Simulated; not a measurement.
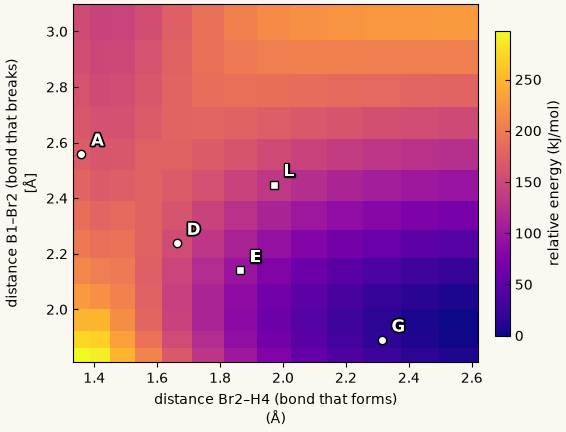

The reacting system BBrClHO (fragments BBrClHO where the first distance is long, BClO + BrH where the second is long). 
- The first coordinate is: distance Br2–H4 (bond that forms); the second: distance B1–Br2 (bond that breaks).
- Relaxed at each point: all other coordinates.
- The scan uses a 13 × 13 grid.
- Points are written as (first, second).
- Energies are in kJ/mol, from the lowest grid point.
- Energies and slopes of some neighbouring points disagree (a jump in structure or state, or too coarse a mesh). The reference is spin-restricted, so regions where a bond is pulled apart into radicals lie too high.
- These are results of RKS PBE-D4/def2-SVP, not measurements.

Drawn: one coloured cell a grid point, lettered points.

Is L the lowest point of the computed grid?

Answer. No. L lies 133 kJ/mol above the lowest grid point, which is at (2.559 Å, 1.964 Å).

Rank the lettered points by energy, lowest first.

Answer. G (18 kJ/mol), E (97 kJ/mol), L (133 kJ/mol), D (154 kJ/mol), A (171 kJ/mol).

Time and hardware: the run behind this (5 atoms in its input) took 17 min on one thread of AMD EPYC 9R45 (Zen 5). Command: `dft run input.yaml --threads 1 --pin off --max-ram 2560MiB --backend cpu --events-out ev --progress --plain --runs-dir out`. The host was shared, so the time is rough. The program was a development build.
